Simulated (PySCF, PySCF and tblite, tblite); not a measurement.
**HCF2CH2OH (C2H4F2O): conformers and averaged spectra**

Which conformers does HCF2CH2OH (C2H4F2O) (`OCC(F)F`) populate, and what do their averaged NMR parameters look like?

Programs: PySCF 2.14.0 with density-fitted response routines of our own, and tblite 0.8.0. All values are computed, except where a source is named. Atoms count from 0 throughout.

## 1. The starting structure

9 atoms, charge 0, multiplicity 1; geometry from: MMFF94s geometry.

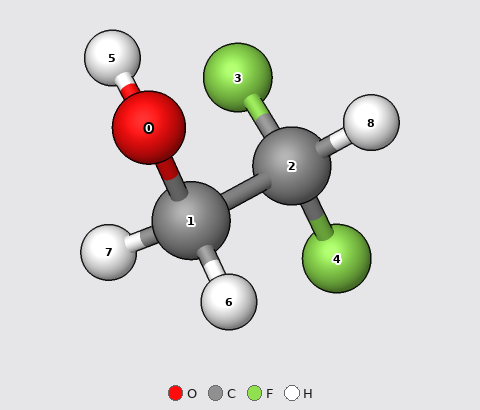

The starting geometry (oxygen red, carbon grey, fluorine green, hydrogen white), atoms numbered.

## 2. GFN2-xTB relaxation, conformer 1

What the job is given:

```
{"job": {"xc": "GFN2-xTB", "basis": "xTB", "kind": "relax"}, "charge": 0, "multiplicity": 1}
O      1.549900    -0.369300     0.407300
C      0.506500     0.453100    -0.165900
C     -0.867400    -0.073900     0.192400
F     -1.074600    -1.249600    -0.454300
F     -1.821900     0.780700    -0.270200
H      1.434100    -1.257300     0.019500
H      0.638800     1.470000     0.219400
H      0.658800     0.479900    -1.237000
H     -1.010700    -0.227600     1.263600
```

On the command line:

```console
OMP_NUM_THREADS=1 python ens_run.py task.json out
```

This one command runs the whole study; its stages follow in the order run.

Output:

```text
step      E/eV     max force
  0    -539.90014    1.655
  1    -539.94842    0.423
  2    -539.95491    0.235
  3    -539.95896    0.230
  4    -539.96293    0.177
  5    -539.96388    0.092
  6    -539.96449    0.066
  7    -539.96493    0.063
  8    -539.96525    0.054
  9    -539.96539    0.032
 10    -539.96539    0.032
 11    -539.96545    0.027
 12    -539.96558    0.018
 13    -539.96560    0.016
 14    -539.96565    0.018
 15    -539.96568    0.015
 16    -539.96571    0.011
 17    -539.96572    0.009
 18    -539.96574    0.010
 19    -539.96575    0.009
 20    -539.96575    0.005
 21    -539.96575    0.004
 22    -539.96575    0.005
 23    -539.96576    0.007
 24    -539.96576    0.008
 25    -539.96576    0.005
 26    -539.96577    0.004
 27    -539.96577    0.004
 28    -539.96577    0.006
 29    -539.96577    0.007
 30    -539.96578    0.005
 31    -539.96578    0.003
```

Gain 0.066 eV; displacement 0.03 Å root mean square.

**GFN2-xTB relaxation, conformer 2**

What the job is given:

```
{"job": {"xc": "GFN2-xTB", "basis": "xTB", "kind": "relax"}, "charge": 0, "multiplicity": 1}
O      1.461700     0.409200     0.465900
C      0.374500    -0.373900    -0.058500
C     -0.902000     0.421100    -0.148800
F     -1.560100     0.417900     1.033600
F     -1.745100    -0.171300    -1.038500
H      2.204300    -0.187200     0.595600
H      0.677600    -0.735300    -1.042000
H      0.242400    -1.235000     0.615300
H     -0.739700     1.460500    -0.448000
```

Output:

```text
step      E/eV     max force
  0    -539.81712    1.647
  1    -539.85082    0.403
  2    -539.85900    0.256
  3    -539.86567    0.315
  4    -539.87168    0.308
  5    -539.87565    0.174
  6    -539.87888    0.147
  7    -539.88093    0.131
  8    -539.88210    0.113
  9    -539.88275    0.096
 10    -539.88344    0.097
 11    -539.88433    0.113
 12    -539.88526    0.110
 13    -539.88594    0.073
 14    -539.88628    0.053
 15    -539.88645    0.037
 16    -539.88645    0.037
 17    -539.88650    0.025
 18    -539.88657    0.017
 19    -539.88659    0.015
 20    -539.88661    0.012
 21    -539.88663    0.010
 22    -539.88665    0.014
 23    -539.88667    0.016
 24    -539.88669    0.017
 25    -539.88672    0.015
 26    -539.88675    0.024
 27    -539.88680    0.023
 28    -539.88684    0.021
 29    -539.88687    0.017
 30    -539.88691    0.022
 31    -539.88695    0.030
 32    -539.88700    0.024
 33    -539.88704    0.019
 34    -539.88707    0.018
 35    -539.88710    0.024
 36    -539.88714    0.025
 37    -539.88717    0.014
 38    -539.88719    0.011
 39    -539.88720    0.011
 40    -539.88721    0.014
 41    -539.88723    0.011
 42    -539.88724    0.011
 43    -539.88725    0.011
 44    -539.88727    0.018
 45    -539.88730    0.018
 46    -539.88732    0.013
 47    -539.88734    0.013
 48    -539.88736    0.013
 49    -539.88738    0.018
 50    -539.88741    0.017
 51    -539.88744    0.012
 52    -539.88745    0.009
 53    -539.88745    0.007
 54    -539.88746    0.006
 55    -539.88746    0.006
 56    -539.88747    0.007
 57    -539.88747    0.006
 58    -539.88748    0.005
 59    -539.88748    0.003
```

Relaxing gained 0.070 eV and moved the atoms by 0.07 Å on average (rms).

**GFN2-xTB relaxation, conformer 3**

What the job is given:

```
{"job": {"xc": "GFN2-xTB", "basis": "xTB", "kind": "relax"}, "charge": 0, "multiplicity": 1}
O     -1.424800    -0.787100     0.159400
C     -0.557000     0.347700     0.153200
C      0.918100    -0.054700    -0.022300
F      1.467200    -0.356700     1.161700
F      1.605400     1.003300    -0.508200
H     -1.484200    -1.130100    -0.750700
H     -0.872400     1.021800    -0.640100
H     -0.674400     0.867500     1.121300
H      1.035700    -0.905800    -0.699500
```

Output:

```text
step      E/eV     max force
  0    -539.84662    0.992
  1    -539.87371    0.315
  2    -539.87938    0.232
  3    -539.88280    0.185
  4    -539.88609    0.145
  5    -539.88749    0.098
  6    -539.88854    0.106
  7    -539.88934    0.096
  8    -539.88983    0.056
  9    -539.89007    0.043
 10    -539.89026    0.054
 11    -539.89047    0.055
 12    -539.89065    0.040
 13    -539.89075    0.032
 14    -539.89075    0.032
 15    -539.89079    0.031
 16    -539.89091    0.022
 17    -539.89094    0.022
 18    -539.89100    0.019
 19    -539.89104    0.019
 20    -539.89110    0.021
 21    -539.89115    0.021
 22    -539.89121    0.022
 23    -539.89126    0.018
 24    -539.89131    0.024
 25    -539.89135    0.023
 26    -539.89139    0.018
 27    -539.89142    0.017
 28    -539.89145    0.012
 29    -539.89146    0.010
 30    -539.89146    0.006
 31    -539.89147    0.003
```

Gain 0.045 eV; displacement 0.04 Å root mean square.

## 3. GFN2-xTB relaxation, conformer 4

What the job is given:

```
{"job": {"xc": "GFN2-xTB", "basis": "xTB", "kind": "relax"}, "charge": 0, "multiplicity": 1}
O     -1.437100     0.681000    -0.243600
C     -0.605100    -0.434500     0.022000
C      0.889500    -0.085600    -0.030000
F      1.124500     0.958100     0.807400
F      1.206200     0.350400    -1.267600
H     -1.005500     1.472400     0.117800
H     -0.853900    -0.793800     1.029900
H     -0.833000    -1.213100    -0.693300
H      1.528000    -0.928900     0.232200
```

Output:

```text
step      E/eV     max force
  0    -539.83665    0.898
  1    -539.85750    0.323
  2    -539.86414    0.249
  3    -539.86896    0.192
  4    -539.87076    0.103
  5    -539.87147    0.089
  6    -539.87218    0.091
  7    -539.87304    0.087
  8    -539.87378    0.072
  9    -539.87436    0.066
 10    -539.87499    0.079
 11    -539.87598    0.133
 12    -539.87725    0.140
 13    -539.87832    0.091
 14    -539.87897    0.061
 15    -539.87941    0.059
 16    -539.87975    0.067
 17    -539.87997    0.047
 18    -539.88007    0.027
 19    -539.88007    0.027
 20    -539.88011    0.023
 21    -539.88022    0.017
 22    -539.88024    0.018
 23    -539.88028    0.016
 24    -539.88030    0.013
 25    -539.88032    0.011
 26    -539.88033    0.010
 27    -539.88034    0.008
 28    -539.88034    0.007
 29    -539.88035    0.007
 30    -539.88035    0.008
 31    -539.88036    0.007
 32    -539.88036    0.006
 33    -539.88037    0.008
 34    -539.88037    0.011
 35    -539.88038    0.012
 36    -539.88039    0.010
 37    -539.88040    0.009
 38    -539.88041    0.008
 39    -539.88042    0.007
 40    -539.88042    0.005
 41    -539.88042    0.005
 42    -539.88043    0.005
 43    -539.88043    0.006
 44    -539.88043    0.005
 45    -539.88043    0.004
```

Relaxing gained 0.044 eV and moved the atoms by 0.07 Å on average (rms).

## 4. DFT optimisation, conformer 1: PBE0-D3(BJ)/def2-SVP

What the job is given:

```
{"job": {"kind": "geom", "xc": "PBE0", "basis": "def2-SVP", "d3": "d3bj", "grid": 1, "maxiter": 40}, "charge": 0, "multiplicity": 1}
O      1.525386    -0.356976     0.404544
C      0.533566     0.442467    -0.169870
C     -0.867064    -0.069341     0.177500
F     -1.090968    -1.256097    -0.446674
F     -1.813746     0.784772    -0.269382
H      1.465811    -1.249335     0.040812
H      0.651104     1.445566     0.245383
H      0.623913     0.491098    -1.263655
H     -1.014440    -0.226161     1.256163
```

Output:

```text
step   0  E = -352.89267434  max force = 0.013964
step   1  E = -352.88655001  max force = 0.043517
step   2  E = -352.89194236  max force = 0.017765
step   3  E = -352.89299000  max force = 0.003107
step   4  E = -352.89341915  max force = 0.004160
step   5  E = -352.89366858  max force = 0.004762
step   6  E = -352.89379785  max force = 0.002147
step   7  E = -352.89386279  max force = 0.001042
step   8  E = -352.89387934  max force = 0.000788
step   9  E = -352.89388693  max force = 0.000415
optimisation converged
```

Run time: 21 s. Hardware: 1 thread of Intel Xeon Platinum 8375C at 2.90GHz, shared host; peak memory 0.39 GiB.

Relaxing gained 0.033 eV and moved the atoms by 0.08 Å on average (rms).

## 5. DFT optimisation, conformer 2: PBE0-D3(BJ)/def2-SVP

What the job is given:

```
{"job": {"kind": "geom", "xc": "PBE0", "basis": "def2-SVP", "d3": "d3bj", "grid": 1, "maxiter": 40}, "charge": 0, "multiplicity": 1}
O      1.412888     0.430963     0.418520
C      0.394415    -0.419751    -0.040080
C     -0.884491     0.408721    -0.137084
F     -1.579377     0.380141     1.021319
F     -1.711021    -0.100887    -1.081776
H      2.212847    -0.081552     0.576199
H      0.617126    -0.810548    -1.043087
H      0.220511    -1.259027     0.645549
H     -0.669336     1.457933    -0.384739
```

Output:

```text
step   0  E = -352.88795956  max force = 0.012912
step   1  E = -352.88645609  max force = 0.026609
step   2  E = -352.88935525  max force = 0.009528
step   3  E = -352.88973305  max force = 0.001142
step   4  E = -352.88985279  max force = 0.001856
step   5  E = -352.88999960  max force = 0.002857
step   6  E = -352.89006521  max force = 0.001788
step   7  E = -352.89008004  max force = 0.000567
step   8  E = -352.89008113  max force = 0.000188
optimisation converged
```

Wall time 20 s (1 thread of Intel Xeon Platinum 8375C at 2.90GHz, shared host); peak memory 0.4 GiB.

Relaxing gained 0.058 eV and moved the atoms by 0.18 Å on average (rms).

## 6. DFT optimisation, conformer 3: PBE0-D3(BJ)/def2-SVP

What the job is given:

```
{"job": {"kind": "geom", "xc": "PBE0", "basis": "def2-SVP", "d3": "d3bj", "grid": 1, "maxiter": 40}, "charge": 0, "multiplicity": 1}
O     -1.437459    -0.753363     0.152113
C     -0.577837     0.347238     0.152348
C      0.895330    -0.046764    -0.023301
F      1.472629    -0.363582     1.155639
F      1.600925     0.997745    -0.523422
H     -1.448114    -1.169428    -0.717734
H     -0.825189     1.065664    -0.641235
H     -0.698629     0.832271     1.123958
H      1.031905    -0.903788    -0.703547
```

Output:

```text
step   0  E = -352.88712323  max force = 0.012474
step   1  E = -352.88660079  max force = 0.018611
step   2  E = -352.88875185  max force = 0.006904
step   3  E = -352.88907508  max force = 0.001601
step   4  E = -352.88924493  max force = 0.002449
step   5  E = -352.88942190  max force = 0.003978
step   6  E = -352.88951159  max force = 0.002521
step   7  E = -352.88953256  max force = 0.000677
step   8  E = -352.88953373  max force = 0.000257
optimisation converged
```

Run time: 20 s. Hardware: 1 thread of Intel Xeon Platinum 8375C at 2.90GHz, shared host; peak memory 0.4 GiB.

The energy fell by 0.066 eV, and the atoms moved 0.20 Å (root mean square).

## 7. DFT optimisation, conformer 4: PBE0-D3(BJ)/def2-SVP

What the job is given:

```
{"job": {"kind": "geom", "xc": "PBE0", "basis": "def2-SVP", "d3": "d3bj", "grid": 1, "maxiter": 40}, "charge": 0, "multiplicity": 1}
O     -1.409867     0.686094    -0.314494
C     -0.611088    -0.405987     0.024040
C      0.885492    -0.087837    -0.043649
F      1.168981     0.943955     0.796446
F      1.254992     0.318200    -1.276535
H     -1.133159     1.455834     0.199423
H     -0.823789    -0.766066     1.042220
H     -0.836649    -1.196828    -0.694396
H      1.518649    -0.941371     0.241766
```

Output:

```text
step   0  E = -352.89074226  max force = 0.016099
step   1  E = -352.89126767  max force = 0.009921
step   2  E = -352.89160768  max force = 0.002907
step   3  E = -352.89163562  max force = 0.000693
step   4  E = -352.89164298  max force = 0.000585
step   5  E = -352.89164374  max force = 0.000706
step   6  E = -352.89164338  max force = 0.000276
optimisation converged
```

Run time: 15 s. Hardware: 1 thread of Intel Xeon Platinum 8375C at 2.90GHz, shared host; peak memory 0.4 GiB.

Gain 0.025 eV; displacement 0.05 Å root mean square.

## 8. Shieldings, conformer 1: KT2/pcSseg-1

What the job is given:

```
{"job": {"xc": "KT2", "basis": "pcSseg-1", "kind": "nmr", "pop": true}, "charge": 0, "multiplicity": 1}
O     -1.404379    -0.495349     0.625842
C     -0.188851    -0.685312    -0.024719
C      0.650427     0.570243     0.004280
F     -0.038188     1.565442    -0.614783
F      1.800051     0.373270    -0.670869
H     -1.874036     0.207749     0.162369
H      0.356624    -1.489606     0.491290
H     -0.295180    -0.983092    -1.087293
H      0.883925     0.909660     1.028579
```

Output:

```text
coarse grid: 7912 points
cycle   1  E = -358.1586231388  dE =  6.673e-01  |g| = 1.050e+00  |ddm| = 2.448e+00
cycle   2  E = -357.7211733272  dE =  4.374e-01  |g| = 1.910e+00  |ddm| = 1.938e+00
cycle   3  E = -358.3308933497  dE = -6.097e-01  |g| = 1.250e-01  |ddm| = 1.426e+00
cycle   4  E = -358.3337679005  dE = -2.875e-03  |g| = 6.331e-02  |ddm| = 1.421e-01
cycle   5  E = -358.3345482071  dE = -7.803e-04  |g| = 1.753e-02  |ddm| = 4.965e-02
cycle   6  E = -358.3345905346  dE = -4.233e-05  |g| = 6.563e-03  |ddm| = 1.278e-02
cycle   7  E = -358.3345977517  dE = -7.217e-06  |g| = 1.147e-03  |ddm| = 4.930e-03
final grid: 78320 points
cycle   8  E = -358.4627963044  dE = -1.472e-04  |g| = 3.365e-02  |ddm| = 4.156e-02
cycle   9  E = -358.4624020447  dE =  3.943e-04  |g| = 6.033e-02  |ddm| = 5.087e-02
cycle  10  E = -358.4629657864  dE = -5.637e-04  |g| = 9.832e-04  |ddm| = 3.435e-02
cycle  11  E = -358.4629659643  dE = -1.779e-07  |g| = 3.046e-04  |ddm| = 1.099e-03
cycle  12  E = -358.4629659827  dE = -1.838e-08  |g| = 1.212e-04  |ddm| = 2.783e-04
cycle  13  E = -358.4629659853  dE = -2.582e-09  |g| = 3.191e-05  |ddm| = 9.391e-05
cycle  14  E = -358.4629659855  dE = -1.746e-10  |g| = 6.736e-06  |ddm| = 2.466e-05
converged SCF energy = -358.4629659855

GIAO shielding tensors (ppm)
atom      isotropic    diamagn.    paramagn.     s11        s22        s33       span
  0 O      311.593     387.295     -75.703    274.912    303.910    355.956     81.044
  1 C      116.655     247.037    -130.382     93.375    107.103    149.488     56.113
  2 C       64.121     242.549    -178.428     46.745     69.588     76.030     29.285
  3 F      306.265     475.039    -168.774    218.077    333.253    367.464    149.387
  4 F      306.173     472.750    -166.577    211.966    322.698    383.855    171.889
  5 H       30.943      31.765      -0.822     21.662     29.284     41.884     20.222
  6 H       27.615      28.683      -1.068     23.994     27.593     31.258      7.263
  7 H       27.546      29.165      -1.619     23.840     27.123     31.676      7.836
  8 H       25.421      28.286      -2.865     22.817     24.525     28.921      6.104
```

It took 9.3 s on 1 thread of Intel Xeon Platinum 8375C at 2.90GHz, shared host; peak memory 0.44 GiB.

Key values: HOMO -6.83 eV, LUMO 0.37 eV; dipole 0.40 D.

## 9. Single-point energy, conformer 1: r2SCAN/def2-TZVP

The job, as its differences from that of step 8:

```diff
@@ -1,2 +1,2 @@
-{"job": {"xc": "KT2", "basis": "pcSseg-1", "kind": "nmr", "pop": true}, "charge": 0, "multiplicity": 1}
+{"job": {"xc": "r2SCAN", "basis": "def2-TZVP", "kind": "sp"}, "charge": 0, "multiplicity": 1}
 O     -1.404379    -0.495349     0.625842
```

Output:

```text
coarse grid: 36032 points
cycle   1  E = -353.3830283428  dE =  5.970e-01  |g| = 8.907e-01  |ddm| = 2.197e+00
cycle   2  E = -353.1125722701  dE =  2.705e-01  |g| = 1.555e+00  |ddm| = 1.477e+00
cycle   3  E = -353.5070140819  dE = -3.944e-01  |g| = 9.804e-02  |ddm| = 1.038e+00
cycle   4  E = -353.5085836498  dE = -1.570e-03  |g| = 5.314e-02  |ddm| = 1.054e-01
cycle   5  E = -353.5090850470  dE = -5.014e-04  |g| = 1.349e-02  |ddm| = 3.712e-02
cycle   6  E = -353.5091093393  dE = -2.429e-05  |g| = 4.952e-03  |ddm| = 9.529e-03
cycle   7  E = -353.5091136461  dE = -4.307e-06  |g| = 7.702e-04  |ddm| = 3.485e-03
final grid: 78320 points
cycle   8  E = -353.5091812730  dE = -1.281e-06  |g| = 2.248e-03  |ddm| = 4.689e-03
cycle   9  E = -353.5091797905  dE =  1.483e-06  |g| = 3.724e-03  |ddm| = 3.326e-03
cycle  10  E = -353.5091820417  dE = -2.251e-06  |g| = 2.491e-04  |ddm| = 2.159e-03
cycle  11  E = -353.5091820530  dE = -1.129e-08  |g| = 7.908e-05  |ddm| = 2.447e-04
cycle  12  E = -353.5091820542  dE = -1.239e-09  |g| = 1.261e-05  |ddm| = 6.036e-05
cycle  13  E = -353.5091820543  dE = -3.070e-11  |g| = 3.632e-06  |ddm| = 1.370e-05
converged SCF energy = -353.5091820543
```

Run time: 15 s. Hardware: 1 thread of Intel Xeon Platinum 8375C at 2.90GHz, shared host; peak memory 0.58 GiB.

Key values: HOMO -7.12 eV, LUMO 0.84 eV; dipole 0.44 D.

## 10. Shieldings, conformer 2: KT2/pcSseg-1

What the job is given:

```
{"job": {"xc": "KT2", "basis": "pcSseg-1", "kind": "nmr", "pop": false}, "charge": 0, "multiplicity": 1}
O     -0.594713     1.394579     0.186103
C      0.302799     0.427681    -0.265351
C     -0.190404    -0.917283     0.208434
F     -0.061196    -1.024084     1.545484
F      0.559133    -1.887777    -0.362270
H     -0.228823     2.265081     0.008380
H      0.372960     0.382748    -1.369793
H      1.326932     0.557029     0.135167
H     -1.251259    -1.080206    -0.052259
```

Output:

```text
coarse grid: 7912 points
cycle   1  E = -358.1543742013  dE =  6.748e-01  |g| = 1.053e+00  |ddm| = 2.453e+00
cycle   2  E = -357.7334508963  dE =  4.209e-01  |g| = 1.890e+00  |ddm| = 2.091e+00
cycle   3  E = -358.3281111100  dE = -5.947e-01  |g| = 1.184e-01  |ddm| = 1.542e+00
cycle   4  E = -358.3304286837  dE = -2.318e-03  |g| = 6.807e-02  |ddm| = 1.302e-01
cycle   5  E = -358.3313166403  dE = -8.880e-04  |g| = 1.727e-02  |ddm| = 5.006e-02
cycle   6  E = -358.3313570279  dE = -4.039e-05  |g| = 6.530e-03  |ddm| = 1.320e-02
cycle   7  E = -358.3313643986  dE = -7.371e-06  |g| = 1.017e-03  |ddm| = 4.951e-03
final grid: 78320 points
cycle   8  E = -358.4581228962  dE = -1.453e-04  |g| = 3.306e-02  |ddm| = 4.020e-02
cycle   9  E = -358.4577508802  dE =  3.720e-04  |g| = 5.890e-02  |ddm| = 5.007e-02
cycle  10  E = -358.4582855242  dE = -5.346e-04  |g| = 1.132e-03  |ddm| = 3.344e-02
cycle  11  E = -358.4582857820  dE = -2.578e-07  |g| = 2.344e-04  |ddm| = 1.099e-03
cycle  12  E = -358.4582857906  dE = -8.626e-09  |g| = 1.212e-04  |ddm| = 2.715e-04
cycle  13  E = -358.4582857933  dE = -2.703e-09  |g| = 2.581e-05  |ddm| = 8.400e-05
cycle  14  E = -358.4582857934  dE = -1.055e-10  |g| = 8.293e-06  |ddm| = 2.387e-05
converged SCF energy = -358.4582857934

GIAO shielding tensors (ppm)
atom      isotropic    diamagn.    paramagn.     s11        s22        s33       span
  0 O      310.797     386.415     -75.617    267.850    289.605    374.936    107.086
  1 C      115.059     246.851    -131.793     95.485    102.620    147.071     51.585
  2 C       64.304     240.517    -176.213     46.889     68.549     77.474     30.585
  3 F      292.030     473.245    -181.216    206.243    316.929    352.918    146.675
  4 F      306.698     472.416    -165.718    204.144    320.306    395.644    191.500
  5 H       31.231      30.266       0.965     21.963     27.921     43.808     21.845
  6 H       27.275      29.318      -2.043     22.920     27.601     31.303      8.383
  7 H       27.363      29.128      -1.765     24.306     26.824     30.960      6.654
  8 H       25.224      27.688      -2.465     23.035     24.439     28.197      5.162
```

It took 7.7 s on 1 thread of Intel Xeon Platinum 8375C at 2.90GHz, shared host; peak memory 0.44 GiB.

Key values: HOMO -6.82 eV, LUMO 0.08 eV; dipole 2.52 D.

## 11. Single-point energy, conformer 2: r2SCAN/def2-TZVP

The job, as its differences from that of step 10:

```diff
@@ -1,2 +1,2 @@
-{"job": {"xc": "KT2", "basis": "pcSseg-1", "kind": "nmr", "pop": false}, "charge": 0, "multiplicity": 1}
+{"job": {"xc": "r2SCAN", "basis": "def2-TZVP", "kind": "sp"}, "charge": 0, "multiplicity": 1}
 O     -0.594713     1.394579     0.186103
```

Output:

```text
coarse grid: 36032 points
cycle   1  E = -353.3796397933  dE =  6.032e-01  |g| = 8.903e-01  |ddm| = 2.183e+00
cycle   2  E = -353.1214322087  dE =  2.582e-01  |g| = 1.535e+00  |ddm| = 1.609e+00
cycle   3  E = -353.5038436775  dE = -3.824e-01  |g| = 9.475e-02  |ddm| = 1.167e+00
cycle   4  E = -353.5052103393  dE = -1.367e-03  |g| = 5.458e-02  |ddm| = 9.543e-02
cycle   5  E = -353.5057369238  dE = -5.266e-04  |g| = 1.311e-02  |ddm| = 3.618e-02
cycle   6  E = -353.5057586559  dE = -2.173e-05  |g| = 5.094e-03  |ddm| = 9.394e-03
cycle   7  E = -353.5057632967  dE = -4.641e-06  |g| = 6.746e-04  |ddm| = 3.678e-03
final grid: 78320 points
cycle   8  E = -353.5057279840  dE = -1.235e-06  |g| = 2.180e-03  |ddm| = 4.281e-03
cycle   9  E = -353.5057265791  dE =  1.405e-06  |g| = 3.597e-03  |ddm| = 3.252e-03
cycle  10  E = -353.5057287041  dE = -2.125e-06  |g| = 2.065e-04  |ddm| = 2.199e-03
cycle  11  E = -353.5057287115  dE = -7.420e-09  |g| = 8.057e-05  |ddm| = 2.301e-04
cycle  12  E = -353.5057287127  dE = -1.202e-09  |g| = 1.949e-05  |ddm| = 6.319e-05
cycle  13  E = -353.5057287128  dE = -4.752e-11  |g| = 7.106e-06  |ddm| = 1.288e-05
converged SCF energy = -353.5057287128
```

Run time: 15 s. Hardware: 1 thread of Intel Xeon Platinum 8375C at 2.90GHz, shared host; peak memory 0.59 GiB.

This run: HOMO -7.16 eV, LUMO 0.57 eV; dipole 2.62 D.

(Part 1 of 4 ends here.)
